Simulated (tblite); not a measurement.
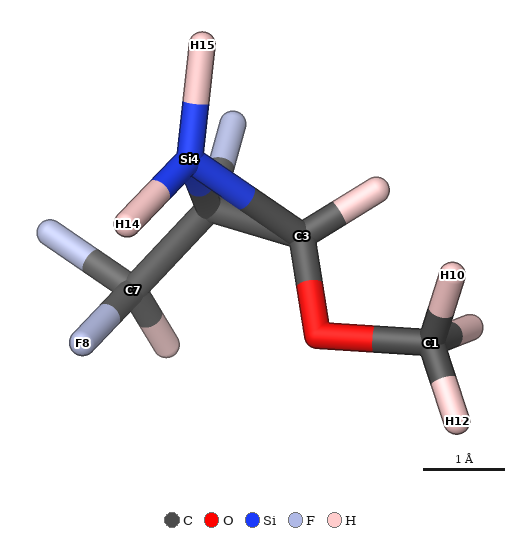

Fig. 1: The structure as given in the input (stick view, seen at a tilt; atoms are numbered from 1 in the order of the input). Bond lengths as drawn: C–C 1.49 Å, C–F 1.39 to 1.41 Å, C–H 1.09 to 1.13 Å, C–O 1.36 to 1.42 Å, C–Si 1.87 to 1.89 Å and H–Si 1.45 to 1.46 Å.

**Geometry relaxation of C4H7F3OSi**

- system: C4H7F3OSi
- method: GFN2-xTB geometry optimisation, gas phase (tblite 0.8.0)

It belongs to a series of runs on one base structure; here: H on C replaced by OCH3.

## What the program printed
```
step      E/eV     max force
  0    -871.73414    2.005
  1    -871.96677    1.240
  2    -872.08395    0.816
  3    -872.18403    0.817
  4    -872.25638    0.673
  5    -872.29659    0.517
  6    -872.32516    0.440
  7    -872.35175    0.359
  8    -872.37398    0.395
  9    -872.39088    0.369
 10    -872.40484    0.260
 11    -872.41689    0.272
 12    -872.42620    0.239
 13    -872.43226    0.184
 14    -872.43744    0.181
 15    -872.44410    0.207
 16    -872.45227    0.268
 17    -872.45994    0.241
 18    -872.46528    0.157
 19    -872.46891    0.142
 20    -872.47231    0.169
 21    -872.47622    0.174
 22    -872.48032    0.167
 23    -872.48454    0.149
 24    -872.48953    0.198
 25    -872.49565    0.227
 26    -872.50224    0.285
 27    -872.50795    0.224
 28    -872.51219    0.134
 29    -872.51569    0.157
 30    -872.51934    0.156
 31    -872.52271    0.159
 32    -872.52503    0.109
 33    -872.52657    0.096
 34    -872.52795    0.093
 35    -872.52936    0.113
 36    -872.53061    0.086
 37    -872.53160    0.097
 38    -872.53245    0.081
 39    -872.53342    0.124
 40    -872.53465    0.107
 41    -872.53592    0.102
 42    -872.53725    0.127
 43    -872.53931    0.134
 44    -872.54207    0.174
 45    -872.54530    0.150
 46    -872.54864    0.129
 47    -872.55173    0.157
 48    -872.55401    0.163
 49    -872.55605    0.182
 50    -872.55830    0.116
 51    -872.56060    0.116
 52    -872.56245    0.119
 53    -872.56560    0.174
 54    -872.56834    0.147
 55    -872.57102    0.124
 56    -872.57273    0.134
 57    -872.57375    0.120
 58    -872.57472    0.104
 59    -872.57592    0.090
 60    -872.57796    0.093
 61    -872.57887    0.081
 62    -872.58005    0.069
 63    -872.58090    0.081
 64    -872.58209    0.107
 65    -872.58317    0.091
 66    -872.58407    0.058
 67    -872.58469    0.082
 68    -872.58527    0.060
 69    -872.58583    0.070
 70    -872.58650    0.063
 71    -872.58688    0.057
 72    -872.58749    0.070
 73    -872.58809    0.073
 74    -872.58869    0.048
 75    -872.58914    0.046
 76    -872.58949    0.043
 77    -872.58972    0.045
 78    -872.58988    0.026
 79    -872.58998    0.026
 80    -872.59008    0.029
 81    -872.59023    0.039
 82    -872.59038    0.034
 83    -872.59047    0.023
 84    -872.59053    0.024
 85    -872.59058    0.023
 86    -872.59066    0.025
 87    -872.59074    0.021
 88    -872.59081    0.023
 89    -872.59088    0.022
 90    -872.59096    0.024
 91    -872.59106    0.024
 92    -872.59113    0.016
 93    -872.59117    0.015
 94    -872.59120    0.016
 95    -872.59124    0.015
 96    -872.59130    0.017
 97    -872.59137    0.018
 98    -872.59143    0.019
 99    -872.59148    0.019
100    -872.59155    0.020
101    -872.59164    0.022
102    -872.59175    0.022
103    -872.59184    0.021
104    -872.59188    0.014
105    -872.59190    0.008
```

## Trajectory as extended XYZ (Å, eV, eV/Å), 7 of the 106 frames kept, from step=0 to step=105
```
16
Properties=species:S:1:pos:R:3:forces:R:3 step=0 energy=-871.73414
C     2.3033   -0.9683    0.2146   -0.3230  -0.0100  -0.7400
O     1.0426   -0.6450    0.7946    0.9860  -1.7290   0.0000
C     0.4219    0.1357   -0.1359    0.4670   1.8490  -0.6200
Si   -0.3196    1.7076    0.6191    0.3340   1.5450   1.1330
C    -1.0574    0.2447   -0.2725   -1.0670   0.2660  -0.6030
F    -1.4624    0.5728   -1.5767    0.1970  -0.7450   0.5120
C    -2.0282   -0.6366    0.4450   -0.9770   1.2160   0.7440
F    -1.8355   -0.4680    1.8283   -0.1530  -0.6210  -1.6320
F    -3.3015   -0.1198    0.2125    0.8870  -0.6260   0.2800
H     2.8134    0.0057    0.0355    0.2570  -0.7380   0.1800
H     2.0920   -1.4506   -0.7845    0.4760   0.2380   0.7430
H     2.8839   -1.6639    0.8129   -0.1470   0.2470   0.2830
H     1.0186    0.3005   -1.0402   -0.7070  -0.3410  -0.1040
H    -0.3069    1.7234    2.0782   -0.1030  -0.1050  -0.3750
H    -0.2322    2.9498   -0.1160   -0.1130  -0.0740  -0.1350
H    -2.0397   -1.6790    0.1411   -0.0130  -0.3720   0.3340
16
Properties=species:S:1:pos:R:3:forces:R:3 step=18 energy=-872.46528
C     2.3348   -1.0490    0.1934   -0.0880   0.0050  -0.0210
O     0.9917   -0.7907    0.5454   -0.0310   0.0390   0.0160
C     0.4184    0.2654   -0.1810    0.0170   0.0400   0.0350
Si   -0.2687    1.8541    0.6464   -0.0430  -0.0260  -0.0080
C    -1.1088    0.3786   -0.2384   -0.0270   0.1120   0.0410
F    -1.5664    0.4935   -1.5400    0.0520   0.0220   0.0050
C    -2.0130   -0.5987    0.4765    0.0990  -0.0200  -0.0120
F    -1.7939   -0.5946    1.8100    0.1480   0.0520   0.0100
F    -3.3071   -0.2173    0.3220    0.0620  -0.0640  -0.0110
H     2.9313   -0.1279    0.1490   -0.0890  -0.0750   0.0790
H     2.3760   -1.5458   -0.7844    0.0700   0.0290   0.0120
H     2.7460   -1.7140    0.9553   -0.1110   0.0800  -0.0630
H     0.8500    0.3657   -1.1790   -0.0550  -0.0300   0.0000
H    -0.4382    1.8345    2.0838    0.0250  -0.0190  -0.0710
H    -0.2478    3.0890   -0.1192    0.0340  -0.1080   0.0120
H    -1.9118   -1.6338    0.1164   -0.0630  -0.0370  -0.0220
16
Properties=species:S:1:pos:R:3:forces:R:3 step=35 energy=-872.52936
C     2.2291   -1.0567    0.2477    0.0470  -0.0210   0.0030
O     0.8487   -0.8377    0.4106    0.0720  -0.0010  -0.0060
C     0.3785    0.2908   -0.2720    0.0100  -0.0480   0.0120
Si   -0.2568    1.8558    0.6266   -0.0290   0.0090  -0.0320
C    -1.1406    0.4347   -0.2955   -0.0330   0.0900   0.0590
F    -1.6593    0.5796   -1.5651   -0.0340  -0.0290   0.0230
C    -1.9029   -0.6134    0.4766    0.0220  -0.0110  -0.0170
F    -1.4978   -0.6019    1.7686   -0.0080   0.0030   0.0160
F    -3.2303   -0.3433    0.5078    0.0080   0.0270  -0.0290
H     2.8052   -0.1359    0.3956   -0.0440  -0.0140   0.0130
H     2.4404   -1.4581   -0.7522    0.0290   0.0680   0.0180
H     2.5258   -1.7885    0.9978   -0.0550   0.0000  -0.0170
H     0.8209    0.4097   -1.2624    0.0000  -0.0310  -0.0080
H    -0.4330    1.8440    2.0602    0.0440  -0.0140  -0.0380
H    -0.1648    3.0617   -0.1718    0.0020   0.0190   0.0150
H    -1.7709   -1.6318    0.0834   -0.0300  -0.0470  -0.0120
16
Properties=species:S:1:pos:R:3:forces:R:3 step=52 energy=-872.56245
C     2.2138   -1.0073    0.3090   -0.0050   0.0000   0.0140
O     0.8181   -0.8612    0.3262   -0.0460  -0.0820   0.0300
C     0.3554    0.2586   -0.3698    0.0190  -0.0780   0.0190
Si   -0.1920    1.8395    0.5525   -0.0310  -0.0170   0.0080
C    -1.1603    0.4251   -0.2979   -0.0150   0.1090   0.0360
F    -1.7501    0.5804   -1.5336   -0.0240   0.0300  -0.0090
C    -1.9057   -0.6236    0.4940    0.0080   0.0060  -0.0160
F    -1.4741   -0.6364    1.7753    0.0320   0.0410   0.0400
F    -3.2272   -0.3351    0.5563   -0.0500   0.0350  -0.0050
H     2.7120   -0.1241    0.7261    0.0010   0.0070  -0.0330
H     2.5634   -1.1764   -0.7173    0.0990   0.0150   0.0640
H     2.4333   -1.8752    0.9299    0.0240   0.0250  -0.0710
H     0.7479    0.3230   -1.3868    0.0030   0.0090  -0.0120
H    -0.2051    1.7783    1.9956   -0.0020  -0.0110  -0.0070
H    -0.1359    3.0830   -0.1901   -0.0170  -0.0520  -0.0240
H    -1.8010   -1.6397    0.0868    0.0030  -0.0370  -0.0330
16
Properties=species:S:1:pos:R:3:forces:R:3 step=70 energy=-872.58650
C     2.1987   -0.9628    0.3545    0.0010   0.0300  -0.0080
O     0.8046   -0.9689    0.1689    0.0300   0.0030   0.0140
C     0.3300    0.1855   -0.4528   -0.0060  -0.0280  -0.0100
Si   -0.1066    1.7720    0.5207   -0.0630  -0.0060   0.0010
C    -1.1720    0.4174   -0.2975    0.0090   0.0040  -0.0160
F    -1.8173    0.6425   -1.4938   -0.0110  -0.0210   0.0030
C    -1.9211   -0.6125    0.5138    0.0180   0.0160  -0.0160
F    -1.4424   -0.6254    1.7819   -0.0160   0.0010  -0.0200
F    -3.2324   -0.2880    0.6137    0.0220  -0.0070   0.0260
H     2.5055   -0.1181    0.9850   -0.0160  -0.0200   0.0030
H     2.7231   -0.8908   -0.6064    0.0000  -0.0250   0.0220
H     2.4485   -1.9020    0.8438    0.0070   0.0250  -0.0130
H     0.6776    0.2853   -1.4841   -0.0130   0.0060  -0.0190
H    -0.0568    1.7185    1.9618    0.0070  -0.0020   0.0170
H    -0.0967    2.9900   -0.2620    0.0490   0.0170   0.0110
H    -1.8503   -1.6338    0.1087   -0.0190   0.0060   0.0050
16
Properties=species:S:1:pos:R:3:forces:R:3 step=88 energy=-872.59081
C     2.1855   -0.9427    0.3697   -0.0070  -0.0080   0.0070
O     0.8052   -0.9926    0.1073   -0.0060   0.0010   0.0020
C     0.3188    0.1711   -0.4870    0.0040  -0.0030  -0.0090
Si   -0.0989    1.7516    0.5045   -0.0160   0.0000   0.0030
C    -1.1809    0.4090   -0.3143    0.0050   0.0060   0.0030
F    -1.8482    0.6250   -1.4996    0.0000  -0.0080   0.0060
C    -1.9175   -0.6122    0.5197    0.0070   0.0080   0.0020
F    -1.3948   -0.6354    1.7697    0.0080  -0.0080  -0.0010
F    -3.2188   -0.2690    0.6727    0.0060   0.0060  -0.0040
H     2.4211   -0.1159    1.0509    0.0080   0.0150  -0.0060
H     2.7610   -0.8180   -0.5547    0.0030   0.0090  -0.0030
H     2.4444   -1.8897    0.8365    0.0080  -0.0190   0.0110
H     0.6501    0.2909   -1.5219   -0.0010  -0.0010  -0.0130
H    -0.0430    1.6880    1.9459   -0.0040   0.0000   0.0050
H    -0.0128    2.9824   -0.2541   -0.0040  -0.0110   0.0020
H    -1.8786   -1.6336    0.1108   -0.0110   0.0130  -0.0050
16
Properties=species:S:1:pos:R:3:forces:R:3 step=105 energy=-872.59190
C     2.1979   -0.9382    0.3686   -0.0010   0.0010  -0.0010
O     0.8155   -0.9919    0.1169    0.0060   0.0020   0.0000
C     0.3238    0.1672   -0.4815    0.0020  -0.0040   0.0020
Si   -0.1085    1.7459    0.5089    0.0010   0.0020  -0.0010
C    -1.1775    0.4003   -0.3197    0.0040   0.0050   0.0010
F    -1.8375    0.6074   -1.5108   -0.0020   0.0020  -0.0030
C    -1.9265   -0.6084    0.5163    0.0050   0.0000   0.0000
F    -1.3787   -0.6692    1.7532    0.0010  -0.0070   0.0020
F    -3.2117   -0.2197    0.7042    0.0020  -0.0010  -0.0010
H     2.4412   -0.0929    1.0249   -0.0050  -0.0050  -0.0030
H     2.7673   -0.8376   -0.5631   -0.0060   0.0010   0.0050
H     2.4591   -1.8737    0.8581    0.0020   0.0000   0.0020
H     0.6603    0.2895   -1.5150   -0.0070  -0.0020   0.0030
H    -0.0739    1.6755    1.9509    0.0030   0.0060  -0.0010
H    -0.0209    2.9780   -0.2462   -0.0020   0.0000   0.0000
H    -1.9373   -1.6232    0.0904   -0.0020   0.0010  -0.0040
```

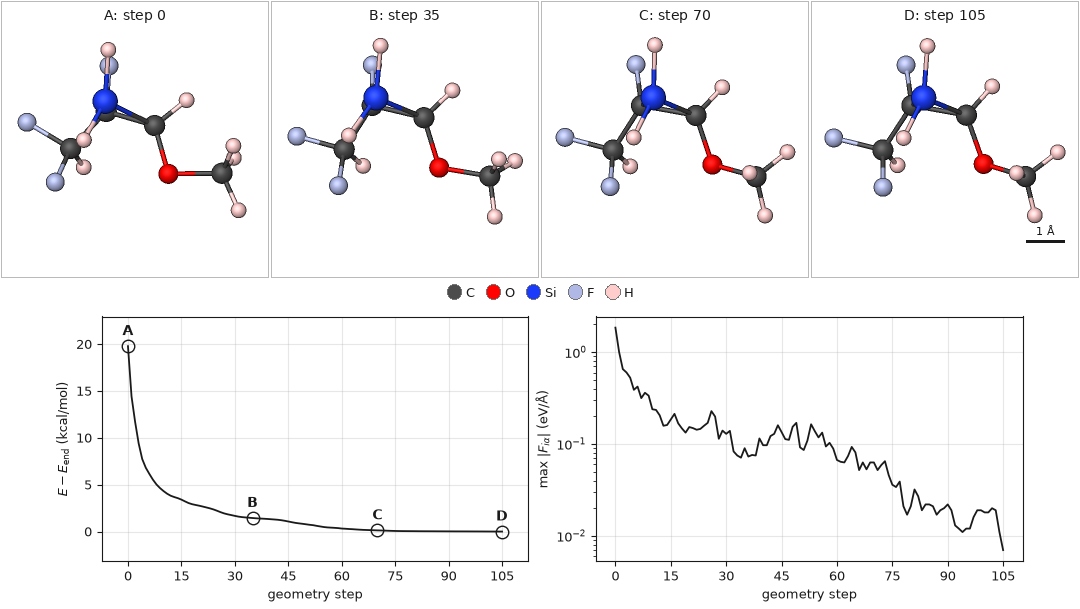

Fig. 2: Frames of the relaxation (ball-and-stick view, seen at a tilt) above the curves, on which the letters mark them (steps are counted from 0).

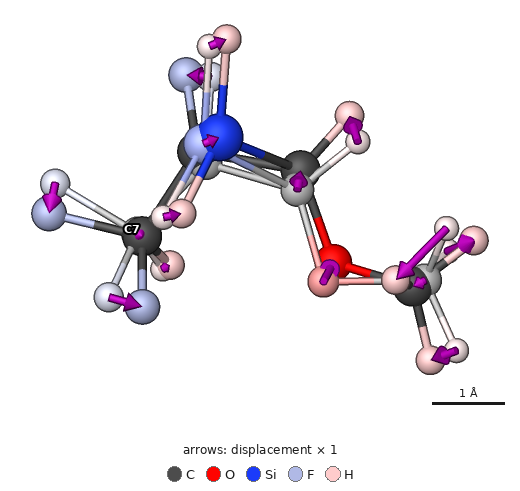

Fig. 3: Start (faint) and end (solid) with the displacements as pink arrows, at true length (ball-and-stick view, seen at a tilt). The two geometries are laid on each other by the best rigid fit. H10 moves most after the best rigid fit: 1.08 Å. By element the largest moves are H 1.08 Å, O 0.78 Å, F 0.49 Å, C 0.36 Å, Si 0.25 Å. Distances before and after: C7–F8 1.407 → 1.354 Å, Si4–C5 1.865 → 1.908 Å, C3–C5 1.490 → 1.528 Å, C7–F9 1.394 → 1.356 Å. Among the angles that change: Si4–C5–F6 112.0° → 122.5°, O2–C3–Si4 112.4° → 122.9°, O2–C3–C5 123.8° → 115.3°. After 105 geometry steps the energy has fallen by 19.8 kcal/mol. The largest force component goes from 1.8 to 0.007 eV/Å. (Atoms are counted from 1 in the order of the input.)

This output came from the following input.

## The input
```
{"job": {"kind": "relax", "xc": "GFN2-xTB", "basis": "xTB"}, "charge": 0, "multiplicity": 1}
C      2.303300    -0.968300     0.214600
O      1.042600    -0.645000     0.794600
C      0.421900     0.135700    -0.135900
Si    -0.319600     1.707600     0.619100
C     -1.057400     0.244700    -0.272500
F     -1.462400     0.572800    -1.576700
C     -2.028200    -0.636600     0.445000
F     -1.835500    -0.468000     1.828300
F     -3.301500    -0.119800     0.212500
H      2.813400     0.005700     0.035500
H      2.092000    -1.450600    -0.784500
H      2.883900    -1.663900     0.812900
H      1.018600     0.300500    -1.040200
H     -0.306900     1.723400     2.078200
H     -0.232200     2.949800    -0.116000
H     -2.039700    -1.679000     0.141100
```

The first line tells a small driver script what to run in tblite; the rest is the geometry in Å.

Run as:
```bash
OMP_NUM_THREADS=1 python <driver script> task.json out
```

## Results in brief

```json
{"quantity": "outcome", "value": "converged"}
{"quantity": "total energy", "value": "−872.5919 eV"}
{"quantity": "hardware", "value": "1 CPU thread, shared host"}
{"quantity": "wall time", "value": "1.3 s"}
{"quantity": "peak memory", "value": "0.18 GiB"}
```

Hardware used: one thread of Arm Neoverse N1. The machine was shared with other jobs.
